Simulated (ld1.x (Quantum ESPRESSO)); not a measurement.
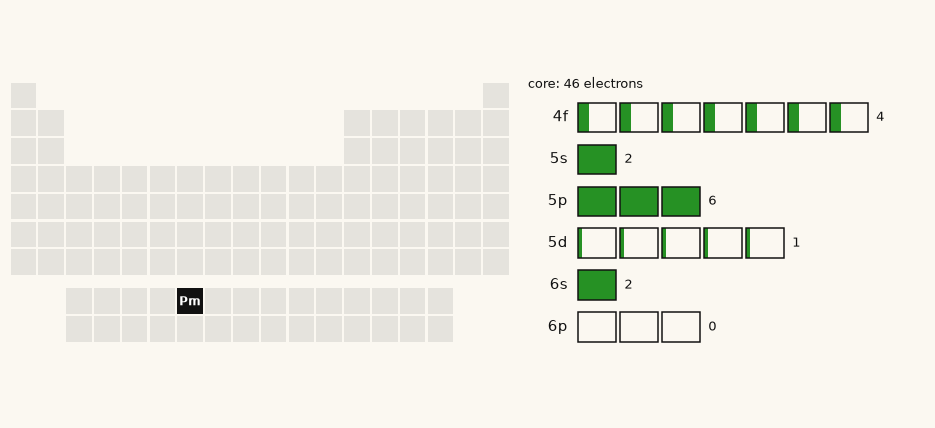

Left, the place of promethium in the periodic table; right, the valence shells of the reference configuration: a box for each of the 2l + 1 orbitals, shaded by the share of the shell that is filled, with the electron count at the right.

**Pseudopotential generation for Pm (part 1 of 2)**

System: promethium (Pm, Z = 61), core [Kr] 4d10, reference valence 4f4 5s2 5p6 5d1 6s2 6p0, valence charge 15.
Method: RRKJ potential, PBE, scalar-relativistic, made with ld1.x (Quantum ESPRESSO) 7.5.

### The input
```
 &input
   title='Pm', zed=61., rel=1, dft='PBE', iswitch=3,
   config='[Xe] 4f4 5d1 6s2 6p0',
   nld=4, rlderiv=3.25, eminld=-5.0, emaxld=5.0, deld=0.02
 /
 &inputp
   pseudotype=2, tm=.false., lloc=2,
   nlcc=.false.,
   file_pseudopw='Pm.UPF', file_wfcaegen='ae.wfc', file_wfcncgen='nc.wfc', file_beta='beta', file_chi='chi'
 /
4
5S  1  0   2.00   0.00  2.45  2.45  0.0
5P  2  1   6.00   0.00  2.50  2.50  0.0
4F  4  3   4.00   0.00  1.55  1.55  0.0
5D  3  2   1.00   0.00  3.00  3.00  0.0
 &test
   configts(1)='4f4 5s2 5p6 5d1 6s2 6p0'
 /
```

### Input of the test run
```
 &input
   title='Pm', zed=61., rel=1, dft='PBE', iswitch=2,
   config='[Xe] 4f4 5d1 6s2 6p0'
 /
 &test
   file_pseudo='Pm.UPF', nconf=8,
   configts(1)='4f4 5s2 5p6 5d1 6s2 6p0',
   configts(2)='4f5 5s2 5p6 5d0 6s2 6p0',
   configts(3)='4f5 5s2 5p6 5d0 6s1 6p0',
   configts(4)='4f5 5s2 5p6 5d0 6s0 6p0',
   configts(5)='4f3 5s2 5p6 5d0 6s0 6p0',
   configts(6)='4f5 5s2 5p6 5d0 6s0 6p2',
   configts(7)='4f4 5s2 5p6 5d0 6s2 6p0',
   configts(8)='4f5 5s2 5p6 5d0 6s1.5 6p0'
 /
```

Hardware: 1 CPU thread, shared host.

Command:
```bash
ld1.x < Pm.in > Pm.out
```

### The program's output
```
     Program LD1 v.7.5
     --------------------------- All-electron run ----------------------------

     Pm
     scalar relativistic calculation

     atomic number is 61.00
     dft =PBE   lsd =0 sic =0 latt =0  beta=0.20 tr2=1.0E-14
     Exchange-correlation= PBE
                           (   1   4   3   4   0   0   0)
     mesh =1259 r(mesh) = 100.89962 a.u. xmin = -7.00 dx = 0.01250
     1 Ry =  13.60569312 eV, c = 137.03599908

     n l     nl                  e(Ry)          e(Ha)          e(eV)
     1 0     1S 1( 2.00)     -3309.6858     -1654.8429    -45030.5689
     2 0     2S 1( 2.00)      -538.5223      -269.2612     -7326.9696
     2 1     2P 1( 6.00)      -480.9335      -240.4668     -6543.4337
     3 0     3S 1( 2.00)      -117.8768       -58.9384     -1603.7952
     3 1     3P 1( 6.00)       -99.7975       -49.8988     -1357.8145
     4 0     4S 1( 2.00)       -23.8430       -11.9215      -324.4004
     4 1     4P 1( 6.00)       -17.8998        -8.9499      -243.5397
     3 2     3D 1(10.00)       -75.0258       -37.5129     -1020.7784
     5 0     5S 1( 2.00)        -3.3230        -1.6615       -45.2122
     5 1     5P 1( 6.00)        -1.8628        -0.9314       -25.3450
     4 2     4D 1(10.00)        -9.5039        -4.7520      -129.3075
     4 3     4F 1( 4.00)        -0.5497        -0.2749        -7.4792
     5 2     5D 1( 1.00)        -0.2085        -0.1042        -2.8366
     6 0     6S 1( 2.00)        -0.2889        -0.1445        -3.9313
     6 1     6P 1( 0.00)        -0.0984        -0.0492        -1.3388

     final scf error:  4.2E-15 reached in  30 iterations

     Etot =  -20040.960291 Ry,  -10020.480145 Ha, -272671.155609 eV

     Ekin =   21377.385604 Ry,   10688.692802 Ha,  290854.148303 eV
     Encl =  -48704.951213 Ry,  -24352.475606 Ha, -662664.619770 eV
     Eh   =    7743.191005 Ry,    3871.595502 Ha,  105351.480604 eV
     Exc  =    -456.585687 Ry,    -228.292844 Ha,   -6212.164745 eV

     normalization and overlap integrals

     s(1S/1S) =  1.000000  <r> =   0.0232  <r2> =    0.0007  r(max) =   0.0148
     s(2S/2S) =  1.000000  <r> =   0.0990  <r2> =    0.0116  r(max) =   0.0843
     s(2P/2P) =  1.000000  <r> =   0.0871  <r2> =    0.0093  r(max) =   0.0673
     s(3S/3S) =  1.000000  <r> =   0.2605  <r2> =    0.0775  r(max) =   0.2379
     s(3P/3P) =  1.000000  <r> =   0.2588  <r2> =    0.0776  r(max) =   0.2350
     s(4S/4S) =  1.000000  <r> =   0.5920  <r2> =    0.3953  r(max) =   0.5497
     s(4P/4P) =  1.000000  <r> =   0.6263  <r2> =    0.4460  r(max) =   0.5779
     s(3D/3D) =  1.000000  <r> =   0.2363  <r2> =    0.0657  r(max) =   0.1924
     s(5S/5S) =  1.000000  <r> =   1.4168  <r2> =    2.2563  r(max) =   1.2701
     s(5P/5P) =  1.000000  <r> =   1.6501  <r2> =    3.0906  r(max) =   1.4393
     s(4D/4D) =  1.000000  <r> =   0.6848  <r2> =    0.5437  r(max) =   0.6000
     s(4F/4F) =  1.000000  <r> =   0.9598  <r2> =    1.2156  r(max) =   0.6229
     s(5D/5D) =  1.000000  <r> =   2.8725  <r2> =   10.1134  r(max) =   2.0424
     s(6S/6S) =  1.000000  <r> =   4.1569  <r2> =   19.6114  r(max) =   3.5400
     s(6P/6P) =  1.000000  <r> =   5.7685  <r2> =   38.3161  r(max) =   4.7191

     ------------------------ End of All-electron run ------------------------

     --------------------- Generating NC pseudopotential ---------------------

      Generating local pot.: lloc=2, matching radius rcloc =   3.0000

      Wfc   5S  rcut= 2.433  Estimated cut-off energy=       23.07 Ry
      This function has    0 nodes for 0 < r <    2.433

      Wfc   5P  rcut= 2.495  Estimated cut-off energy=       29.54 Ry
      This function has    0 nodes for 0 < r <    2.495

      Wfc   4F  rcut= 1.551  Estimated cut-off energy=      123.76 Ry
      This function has    0 nodes for 0 < r <    1.551

     ------------------- End of pseudopotential generation -------------------

     --------------------------- All-electron run ----------------------------

     Pm
     scalar relativistic calculation

     atomic number is 61.00
     dft =PBE   lsd =0 sic =0 latt =0  beta=0.20 tr2=1.0E-14
     Exchange-correlation= PBE
                           (   1   4   3   4   0   0   0)
     mesh =1259 r(mesh) = 100.89962 a.u. xmin = -7.00 dx = 0.01250
     1 Ry =  13.60569312 eV, c = 137.03599908

     n l     nl                  e(Ry)          e(Ha)          e(eV)
     1 0     1S 1( 2.00)     -3309.6858     -1654.8429    -45030.5689
     2 0     2S 1( 2.00)      -538.5223      -269.2612     -7326.9696
     2 1     2P 1( 6.00)      -480.9335      -240.4668     -6543.4337
     3 0     3S 1( 2.00)      -117.8768       -58.9384     -1603.7952
     3 1     3P 1( 6.00)       -99.7975       -49.8988     -1357.8145
     4 0     4S 1( 2.00)       -23.8430       -11.9215      -324.4004
     4 1     4P 1( 6.00)       -17.8998        -8.9499      -243.5397
     3 2     3D 1(10.00)       -75.0258       -37.5129     -1020.7784
     5 0     5S 1( 2.00)        -3.3230        -1.6615       -45.2122
     5 1     5P 1( 6.00)        -1.8628        -0.9314       -25.3450
     4 2     4D 1(10.00)        -9.5039        -4.7520      -129.3075
     4 3     4F 1( 4.00)        -0.5497        -0.2749        -7.4792
     5 2     5D 1( 1.00)        -0.2085        -0.1042        -2.8366
     6 0     6S 1( 2.00)        -0.2889        -0.1445        -3.9313
     6 1     6P 1( 0.00)        -0.0984        -0.0492        -1.3388

     final scf error:  4.2E-15 reached in  30 iterations

     Etot =  -20040.960291 Ry,  -10020.480145 Ha, -272671.155609 eV

     Ekin =   21377.385604 Ry,   10688.692802 Ha,  290854.148303 eV
     Encl =  -48704.951213 Ry,  -24352.475606 Ha, -662664.619770 eV
     Eh   =    7743.191005 Ry,    3871.595502 Ha,  105351.480604 eV
     Exc  =    -456.585687 Ry,    -228.292844 Ha,   -6212.164745 eV

     normalization and overlap integrals

     s(1S/1S) =  1.000000  <r> =   0.0232  <r2> =    0.0007  r(max) =   0.0148
     s(2S/2S) =  1.000000  <r> =   0.0990  <r2> =    0.0116  r(max) =   0.0843
     s(2P/2P) =  1.000000  <r> =   0.0871  <r2> =    0.0093  r(max) =   0.0673
     s(3S/3S) =  1.000000  <r> =   0.2605  <r2> =    0.0775  r(max) =   0.2379
     s(3P/3P) =  1.000000  <r> =   0.2588  <r2> =    0.0776  r(max) =   0.2350
     s(4S/4S) =  1.000000  <r> =   0.5920  <r2> =    0.3953  r(max) =   0.5497
     s(4P/4P) =  1.000000  <r> =   0.6263  <r2> =    0.4460  r(max) =   0.5779
     s(3D/3D) =  1.000000  <r> =   0.2363  <r2> =    0.0657  r(max) =   0.1924
     s(5S/5S) =  1.000000  <r> =   1.4168  <r2> =    2.2563  r(max) =   1.2701
     s(5P/5P) =  1.000000  <r> =   1.6501  <r2> =    3.0906  r(max) =   1.4393
     s(4D/4D) =  1.000000  <r> =   0.6848  <r2> =    0.5437  r(max) =   0.6000
     s(4F/4F) =  1.000000  <r> =   0.9598  <r2> =    1.2156  r(max) =   0.6229
     s(5D/5D) =  1.000000  <r> =   2.8725  <r2> =   10.1134  r(max) =   2.0424
     s(6S/6S) =  1.000000  <r> =   4.1569  <r2> =   19.6114  r(max) =   3.5400
     s(6P/6P) =  1.000000  <r> =   5.7685  <r2> =   38.3161  r(max) =   4.7191

     ------------------------ End of All-electron run ------------------------

     Computing logarithmic derivative in   3.26381
     Message from routine compute phi:
     negative determinant

      ld=  -0.176120 f2ae  0.090201 faenor  0.569429
     Computing logarithmic derivative in   3.26381
     Computing the partial wave expansion
     R is outside the sphere for l=    0 j= 0.00
     R is outside the sphere for l=    1 j= 0.00
       no projector for channel:   2
     R is outside the sphere for l=    3 j= 0.00

     ---------------------- Testing the pseudopotential ----------------------

     Pm
     scalar relativistic calculation

     atomic number is 61.00   valence charge is 15.00
     dft =PBE   lsd =0 sic =0 latt =0  beta=0.20 tr2=1.0E-14
     mesh =1259 r(mesh) = 100.89962 xmin = -7.00 dx = 0.01250

     n l     nl             e AE (Ry)        e PS (Ry)    De AE-PS (Ry)
     4 3     4F   1( 4.00)       -0.54971       -0.54971        0.00000
     1 0     5S   1( 2.00)       -3.32304       -3.32304       -0.00000
     2 1     5P   1( 6.00)       -1.86282       -1.86282       -0.00000
     3 2     5D   1( 1.00)       -0.20848       -0.20848        0.00000
     2 0     6S   1( 2.00)       -0.28895       -0.26379       -0.02515  !
     3 1     6P   1( 0.00)       -0.09840       -0.10589        0.00749  !

     eps = 9.6E-15  iter = 11

     Etot =  -20040.960291 Ry,  -10020.480145 Ha, -272671.155609 eV
     Etotps =  -133.497507 Ry,     -66.748753 Ha,   -1816.326111 eV

     Ekin =      93.543947 Ry,      46.771973 Ha,    1272.730232 eV
     Encl =    -272.032563 Ry,    -136.016281 Ha,   -3701.191566 eV
     Ehrt =     117.342372 Ry,      58.671186 Ha,    1596.524305 eV
     Ecxc =     -15.347726 Ry,      -7.673863 Ha,    -208.816451 eV
     Epseu=     -57.003537 Ry,     -28.501768 Ha,    -775.572631 eV

     ---------------------- End of pseudopotential test ----------------------
```

### Output of the test run (extracts)
```
     ---------------------- Testing the pseudopotential ----------------------

     Pm
     scalar relativistic calculation

     atomic number is 61.00   valence charge is 15.00
     dft =PBE   lsd =0 sic =0 latt =0  beta=0.20 tr2=1.0E-14
     mesh =1259 r(mesh) = 100.89962 xmin = -7.00 dx = 0.01250

     n l     nl             e AE (Ry)        e PS (Ry)    De AE-PS (Ry)
     4 3     4F   1( 4.00)       -0.54971       -0.54971        0.00000
     1 0     5S   1( 2.00)       -3.32304       -3.32304       -0.00000
     2 1     5P   1( 6.00)       -1.86282       -1.86282       -0.00000
     3 2     5D   1( 1.00)       -0.20848       -0.20848        0.00000
     2 0     6S   1( 2.00)       -0.28895       -0.26379       -0.02515  !
     3 1     6P   1( 0.00)       -0.09840       -0.10589        0.00749  !

     eps = 2.7E-15  iter = 19

     Etot =  -20040.960291 Ry,  -10020.480145 Ha, -272671.155609 eV
     Etotps =  -133.497507 Ry,     -66.748753 Ha,   -1816.326112 eV

     Ekin =      93.543947 Ry,      46.771973 Ha,    1272.730234 eV
     Encl =    -272.032562 Ry,    -136.016281 Ha,   -3701.191561 eV
     Ehrt =     117.342372 Ry,      58.671186 Ha,    1596.524300 eV
     Ecxc =     -15.347726 Ry,      -7.673863 Ha,    -208.816451 eV
     Epseu=     -57.003537 Ry,     -28.501769 Ha,    -775.572635 eV

     ---------------------- End of pseudopotential test ----------------------

     ---------------------- Testing the pseudopotential ----------------------

     Pm
     scalar relativistic calculation

     atomic number is 61.00   valence charge is 15.00
     dft =PBE   lsd =0 sic =0 latt =0  beta=0.20 tr2=1.0E-14
     mesh =1259 r(mesh) = 100.89962 xmin = -7.00 dx = 0.01250

     n l     nl             e AE (Ry)        e PS (Ry)    De AE-PS (Ry)
     4 3     4F   1( 5.00)       -0.15819       -0.00128       -0.15691  !
     1 0     5S   1( 2.00)       -3.07751       -0.23664       -2.84087  !
     2 1     5P   1( 6.00)       -1.66629       -0.09464       -1.57164  !
     3 2     5D   1( 0.00)       -0.13249       -0.09952       -0.03297  !
     2 0     6S   1( 2.00)       -0.26032       -0.01549       -0.24484  !
     3 1     6P   1( 0.00)       -0.08965       -0.08965        0.00000

     eps = 8.5E-15  iter = 46

     Etot =  -20041.139296 Ry,  -10020.569648 Ha, -272673.591103 eV
     Etotps =    -1.078508 Ry,      -0.539254 Ha,     -14.673843 eV
     dEtot_ae =      -0.179006 Ry
     dEtot_ps =     132.418999 Ry,   Delta E=    -132.598005 Ry

     Ekin =      -1.078508 Ry,      -0.539254 Ha,     -14.673843 eV
     Encl =       0.000000 Ry,       0.000000 Ha,       0.000000 eV
     Ehrt =       0.000000 Ry,       0.000000 Ha,       0.000000 eV
     Ecxc =       0.000000 Ry,       0.000000 Ha,       0.000000 eV

     ---------------------- End of pseudopotential test ----------------------

     ---------------------- Testing the pseudopotential ----------------------

     Pm
     scalar relativistic calculation

     atomic number is 61.00   valence charge is 15.00
     dft =PBE   lsd =0 sic =0 latt =0  beta=0.20 tr2=1.0E-14
     mesh =1259 r(mesh) = 100.89962 xmin = -7.00 dx = 0.01250

     n l     nl             e AE (Ry)        e PS (Ry)    De AE-PS (Ry)
     4 3     4F   1( 5.00)       -0.59916       -0.61024        0.01107  !
     1 0     5S   1( 2.00)       -3.52342       -3.46756       -0.05587  !
     2 1     5P   1( 6.00)       -2.11112       -2.07924       -0.03188  !
     3 2     5D   1( 0.00)       -0.53395       -0.51945       -0.01451  !
     2 0     6S   1( 1.00)       -0.61079       -0.57280       -0.03799  !
     3 1     6P   1( 0.00)       -0.38764       -0.38728       -0.00036

     eps = 4.4E-15  iter = 22

     Etot =  -20040.707645 Ry,  -10020.353822 Ha, -272667.718180 eV
     Etotps =  -133.289772 Ry,     -66.644886 Ha,   -1813.499737 eV
     dEtot_ae =       0.252646 Ry
     dEtot_ps =       0.207735 Ry,   Delta E=       0.044912 Ry

     Ekin =     105.358827 Ry,      52.679414 Ha,    1433.479871 eV
     Encl =    -270.394399 Ry,    -135.197200 Ha,   -3678.903216 eV
     Ehrt =     114.927078 Ry,      57.463539 Ha,    1563.662549 eV
     Ecxc =     -15.611848 Ry,      -7.805924 Ha,    -212.410020 eV
     Epseu=     -67.569429 Ry,     -33.784715 Ha,    -919.328921 eV

     ---------------------- End of pseudopotential test ----------------------
```

(Continued in part 2.) Outcome of the run: generated; the pseudo-atom misses its reference levels by up to 0.34 eV (6s, which has no pseudo-wave of its own).

Timing: the run behind this took 2.7 s of wall time on one thread (processor not recorded).
